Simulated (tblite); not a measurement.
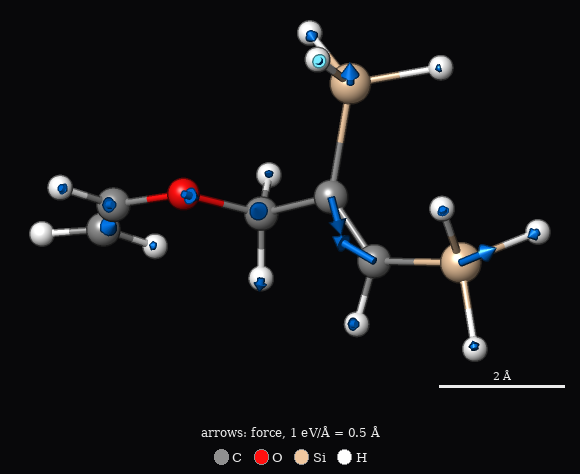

Starting geometry of C5H12OSi2 with the computed forces as blue arrows. A ball-and-stick model, seen at a tilt.

Theory: tblite 0.8.0, GFN2-xTB geometry optimisation, gas phase. 

### What follows when this structure is relaxed?

It isn't relaxed: the largest force vector, on a C atom, is 1.85 eV/Å. The final displacements have little in common with the starting forces (cosine between the two patterns 0.08). The atom that moves furthest after the best rigid fit is an H atom (1.40 Å). By element the largest moves are H 1.40 Å, C 0.67 Å, Si 0.47 Å, O 0.45 Å. Near-neighbour distances that change, for instance: O–Si 3.285 → 2.655 Å, C–Si 1.834 → 1.880 Å, H–Si 1.497 → 1.461 Å, C–O 1.444 → 1.412 Å. Bond angles that change, for instance: Si–C–H 110.1° → 115.5°, C–C–Si 130.9° → 127.3°, C–C–Si 113.6° → 110.3°. Among other motions, groups turn about C–C by about 45°, C–Si by about 30°. After 186 geometry steps the energy has fallen by 23.5 kJ/mol.

The GFN2-xTB geometry optimisation behind this (20 atoms in its input) took 1.6 s (wall time) on one thread of Arm Neoverse V1, with a peak memory of 0.18 GiB. The host was shared, so the time is rough.
